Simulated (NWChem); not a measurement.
# One shape, several levels: CH4Cl2OSi (SMILES CO[SiH](Cl)Cl)

Aim: a comparison of 3 runs (HF/STO-3G, HF/3-21G, B3LYP/6-31G*) of CH4Cl2OSi. 

The results are computed with NWChem 7.3.0.

## (1) The structure to begin with

CH4Cl2OSi has 9 atoms, charge 0, and is taken as a singlet. SMILES: `CO[SiH](Cl)Cl`. The coordinates come from a PBE0-D4/def2-TZVP relaxation. This is one conformer, not always the lowest.

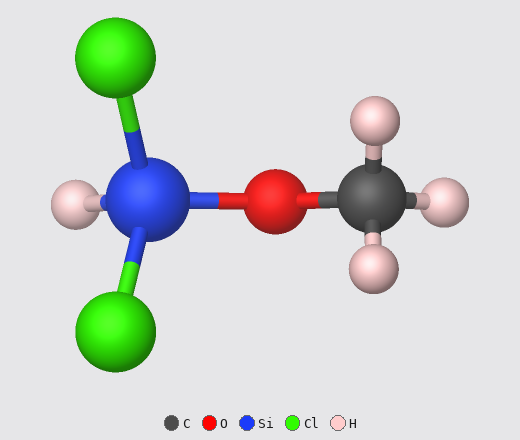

Viewed from a chosen angle; carbon dark grey, oxygen red, silicon blue, chlorine green, hydrogen pink.

## (2) Energy and gradient at HF/STO-3G (run 1)

The input, mol.xyz:

```xyz
9
CH4Cl2OSi
C     -0.671600    -0.122100     1.219400
O      0.526100     0.260100     0.569600
Si     0.827700     0.188800    -1.013600
Cl     0.661700    -1.729600    -1.698600
Cl    -0.507100     1.329400    -2.059900
H     -0.892200    -1.178100     1.041200
H     -0.533900     0.037400     2.288500
H     -1.512800     0.484300     0.872800
H      2.190600     0.683500    -1.236700
```

The input, mol.nw:

```
start mol
title "CH4Cl2OSi"
memory total 2200 mb

geometry units angstrom noautosym nocenter noautoz
  load mol.xyz
end

basis spherical bse
  C library STO-3G
  O library STO-3G
  Si library STO-3G
  Cl library STO-3G
  H library STO-3G
end

scf
  thresh 1e-08
  maxiter 80
end

task scf gradient
```

Run with:

```console
$ nwchem mol.nw > mol.out
```

The log of the run:

```text
[...]
  functions       =    41
[...]
  wavefunction    = RHF
[...]
         Total SCF energy =  -1308.474416820573
      One-electron energy =  -2549.541120064969
      Two-electron energy =    871.583748452656
 Nuclear repulsion energy =    369.482954791739
        Time for solution =      3.4s
[...]
                         RHF ENERGY GRADIENTS
    atom               coordinates                        gradient
                 x          y          z           x          y          z
   1 C      -1.269140  -0.230736   2.304332   -0.000959   0.001139   0.012878
   2 O       0.994185   0.491518   1.076388   -0.013207  -0.007416  -0.020849
   3 Si      1.564126   0.356780  -1.915426   -0.032894  -0.012768  -0.000836
   4 Cl      1.250432  -3.268470  -3.209889    0.000975   0.020175   0.007432
   5 Cl     -0.958280   2.512202  -3.892647    0.013416  -0.012436   0.011271
   6 H      -1.686014  -2.226286   1.967583    0.004256   0.002074  -0.002092
   7 H      -1.008925   0.070676   4.324638    0.001204   0.000114  -0.002974
   8 H      -2.858777   0.915194   1.649353    0.004733   0.000859  -0.001922
   9 H       4.139634   1.291628  -2.337024    0.022476   0.008259  -0.002910
[...]
```

It took 5.4 s on 1 thread of AMD EPYC 7B13 (Zen 3), shared host; peak memory 0.097 GiB.

## (3) Energy and forces at HF/3-21G (run 2)

The input, run.py:

```python
from ase import Atoms
from ase.calculators.nwchem import NWChem

system = Atoms(['C', 'O', 'Si', 'Cl', 'Cl', 'H', 'H', 'H', 'H'], positions=[
    [-0.671600, -0.122100, 1.219400],
    [0.526100, 0.260100, 0.569600],
    [0.827700, 0.188800, -1.013600],
    [0.661700, -1.729600, -1.698600],
    [-0.507100, 1.329400, -2.059900],
    [-0.892200, -1.178100, 1.041200],
    [-0.533900, 0.037400, 2.288500],
    [-1.512800, 0.484300, 0.872800],
    [2.190600, 0.683500, -1.236700],
])

calc = NWChem(
    label='ch4cl2osi',
    theory='scf',
    memory='2200 mb',
    basis='3-21G',
    basispar='spherical bse',
    scf={'nopen': '0', 'rhf': None, 'thresh': '1e-08', 'maxiter': '80'},
)
system.calc = calc

forces = system.get_forces()
print(f"energy = {system.get_potential_energy():.6f} eV")
print("forces (eV/A):")
for s, f in zip(system.symbols, forces):
    print(f"{s:2s} {f[0]:10.5f} {f[1]:10.5f} {f[2]:10.5f}")
print("dipole (e A):", system.get_dipole_moment().round(4))
```

Run with:

```console
$ export ASE_NWCHEM_COMMAND="nwchem PREFIX.nwi > PREFIX.nwo"
$ python run.py
```

The log of the run:

```text
energy = -35824.657027 eV
forces (eV/A):
C    -1.20564   -0.31614    1.22827
O     0.21073    0.14018    0.52538
Si    2.61779    1.05940    0.45853
Cl   -0.15092   -2.16471   -0.74027
Cl   -1.48034    1.31646   -1.14995
H     0.04633    0.35774    0.07297
H    -0.07353   -0.07040   -0.43462
H     0.26452   -0.22384    0.13020
H    -0.22888   -0.09878   -0.09050
dipole (e A): [-0.017   0.0463  0.4529]
```

The calculator wrote ch4cl2osi.nwi:

```
title "ch4cl2osi"

permanent_dir ch4cl2osi

scratch_dir ch4cl2osi

start ch4cl2osi

geometry units angstrom nocenter noautosym noautoz
  C  -6.7159999999999997e-01 -1.2210000000000000e-01 1.2194000000000000e+00
  O  5.2610000000000001e-01 2.6010000000000000e-01 5.6960000000000000e-01
  Si 8.2769999999999999e-01 1.8880000000000000e-01 -1.0136000000000001e+00
  Cl 6.6169999999999995e-01 -1.7296000000000000e+00 -1.6986000000000001e+00
  Cl -5.0710000000000000e-01 1.3293999999999999e+00 -2.0598999999999998e+00
  H  -8.9219999999999999e-01 -1.1780999999999999e+00 1.0411999999999999e+00
  H  -5.3390000000000004e-01 3.7400000000000003e-02 2.2885000000000000e+00
  H  -1.5127999999999999e+00 4.8430000000000001e-01 8.7280000000000002e-01
  H  2.1905999999999999e+00 6.8350000000000000e-01 -1.2366999999999999e+00
end

memory 2200 mb

basis spherical bse noprint
   * library 3-21G
end

scf
  nopen 0
  rhf
  thresh 1e-08
  maxiter 80
end

task scf gradient
```

ch4cl2osi.nwo:

```text
Northwest Computational Chemistry Package (NWChem) 7.3.0
             --------------------------------------------------------

           Job information
           ---------------

    nwchem branch   = 7.3.0
    use scalapack   = T
    input           = ch4cl2osi.nwi
    prefix          = ch4cl2osi.
    data base       = ch4cl2osi/ch4cl2osi.db
    status          = startup
    nproc           =        1

           Memory information
           ------------------

    heap     =     72089600 doubles =      550.0 Mbytes
    stack    =     72089597 doubles =      550.0 Mbytes
    global   =    144179200 doubles =     1100.0 Mbytes (distinct from heap & stack)
    total    =    288358397 doubles =     2200.0 Mbytes
    verify   = yes
    hardfail = no

[... 128 lines left out ...]
 Total energy =   -1317.520854
[... 1 line left out ...]
 2-e energy   =     868.819175
[... 8 lines left out ...]
 Convergence threshold     :          1.000E-08
[... 12 lines left out ...]
       Final RHF  results
[... 3 lines left out ...]
      One-electron energy =  -2555.882793591114
[... 1 line left out ...]
 Nuclear repulsion energy =    369.482954791739
[... 51 lines left out ...]
                       ROHF Final Molecular Orbital Analysis
[... 267 lines left out ...]
                         RHF ENERGY GRADIENTS

    atom               coordinates                        gradient
                 x          y          z           x          y          z
   1 C      -1.269140  -0.230736   2.304332    0.023446   0.006148  -0.023886
   2 O       0.994185   0.491518   1.076388   -0.004098  -0.002726  -0.010217
   3 Si      1.564126   0.356780  -1.915426   -0.050908  -0.020602  -0.008917
[... 5 lines of this table left out ...]
   9 H       4.139634   1.291628  -2.337024    0.004451   0.001921   0.001760

                 ----------------------------------------
                 |  Time  |  1-e(secs)   |  2-e(secs)   |
                 ----------------------------------------
                 |  CPU   |       0.00   |       1.34   |
                 ----------------------------------------
                 |  WALL  |       0.00   |       1.34   |
                 ----------------------------------------

 Task  times  cpu:        5.0s     wall:        5.0s
 Total times  cpu:        5.0s     wall:        5.0s
```

Run time: 6.3 s. Hardware: 1 thread of AMD EPYC 7B13 (Zen 3), shared host; peak memory 0.098 GiB.

## (4) Energy and forces at B3LYP/6-31G(d) (Cartesian functions) (run 3)

The input, ch4cl2osi.nw:

```
start ch4cl2osi
title "CH4Cl2OSi B3LYP"
memory stack 880 mb heap 220 mb global 1100 mb
charge 0

geometry units angstrom noautosym nocenter noautoz
  C    -0.671600   -0.122100    1.219400
  O     0.526100    0.260100    0.569600
  Si    0.827700    0.188800   -1.013600
  Cl    0.661700   -1.729600   -1.698600
  Cl   -0.507100    1.329400   -2.059900
  H    -0.892200   -1.178100    1.041200
  H    -0.533900    0.037400    2.288500
  H    -1.512800    0.484300    0.872800
  H     2.190600    0.683500   -1.236700
end

basis
  * library 6-31G*
end

dft
  xc b3lyp
  grid fine
  convergence energy 1e-08
  iterations 100
  mulliken
end

task dft gradient
```

Run with:

```console
$ nwchem ch4cl2osi.nw > ch4cl2osi.out
```

The log of the run:

```text
[...]
          Wavefunction type:  closed shell.
          No. of atoms     :     9
          No. of electrons :    66
[...]
          Charge           :     0
          Spin multiplicity:     1
[...]
          AO basis - number of functions:    95
[...]
              XC Information
              --------------
                         B3LYP Method XC Potential
                     Hartree-Fock (Exact) Exchange  0.200
                        Slater Exchange Functional  0.800 local
                    Becke 1988 Exchange Functional  0.720 non-local
              Lee-Yang-Parr Correlation Functional  0.810
                  VWN I RPA Correlation Functional  0.190 local
[...]
 d= 0,ls=0.0,diis     1  -1325.6691639305 -1.70D+03  1.53D-02  9.84D-01     3.3
[...]
 d= 0,ls=0.0,diis    10  -1325.7564092155 -5.43D-10  2.45D-07  1.48D-09    25.2
         Total DFT energy =    -1325.756409215514
      One electron energy =    -2565.280618041833
           Coulomb energy =      963.132645938618
    Exchange-Corr. energy =      -93.091391904039
 Nuclear repulsion energy =      369.482954791739
[...]
  wavefunction    = closed shell
                         DFT ENERGY GRADIENTS
    atom               coordinates                        gradient
                 x          y          z           x          y          z
   1 C      -1.269140  -0.230736   2.304332    0.005818   0.001755  -0.003935
   2 O       0.994185   0.491518   1.076388   -0.004774  -0.002744  -0.008008
   3 Si      1.564126   0.356780  -1.915426   -0.008748  -0.002887   0.004326
   4 Cl      1.250432  -3.268470  -3.209889   -0.000120   0.009948   0.003645
   5 Cl     -0.958280   2.512202  -3.892647    0.006167  -0.006527   0.005568
   6 H      -1.686014  -2.226286   1.967583    0.000484   0.001768  -0.000057
   7 H      -1.008925   0.070676   4.324638   -0.000156  -0.000264  -0.001876
   8 H      -2.858777   0.915194   1.649353    0.001517  -0.000996   0.000254
   9 H       4.139634   1.291628  -2.337024   -0.000188  -0.000054   0.000083
[...]
```

Run time: 36 s. Hardware: 1 thread of AMD EPYC 7B13 (Zen 3), shared host; peak memory 0.13 GiB.

## (5) All runs side by side

```
run                               level  Cartesian functions  iteration cap   energy (Eh)  dipole moment (D)  HOMO energy (eV)  LUMO energy (eV)  wall time
  1                           HF/STO-3G                   no             80  -1308.474417               2.38            -10.37              7.95      5.4 s
  2                            HF/3-21G                   no             80  -1316.531874               2.19            -12.85              3.87      6.3 s
  3  B3LYP/6-31G* (Cartesian functions)                  yes            100  -1325.756409               1.67             -8.54              0.51       36 s
```

## (6) What came out

| quantity | value |
| --- | --- |
| run 3: total energy | -1325.75641 Eh |
| run 3: dipole moment | 1.67 D |
| run 3: HOMO energy | -8.54 eV |
| run 3: LUMO energy | 0.51 eV |
| run 3: HOMO–LUMO gap | 9.05 eV |
| run 3: largest force on an atom | 0.545 eV/Å |

**Reading.** The dipole moment (its size) runs from 1.67 D (B3LYP/6-31G*) to 2.38 D (HF/STO-3G). The two ends differ in method and basis. The HOMO–LUMO gap runs from 9.05 eV (B3LYP/6-31G*) to 18.33 eV (HF/STO-3G). In run 1 the basis is minimal, so the values are rough. All runs together took 48 s, the longest 36 s.
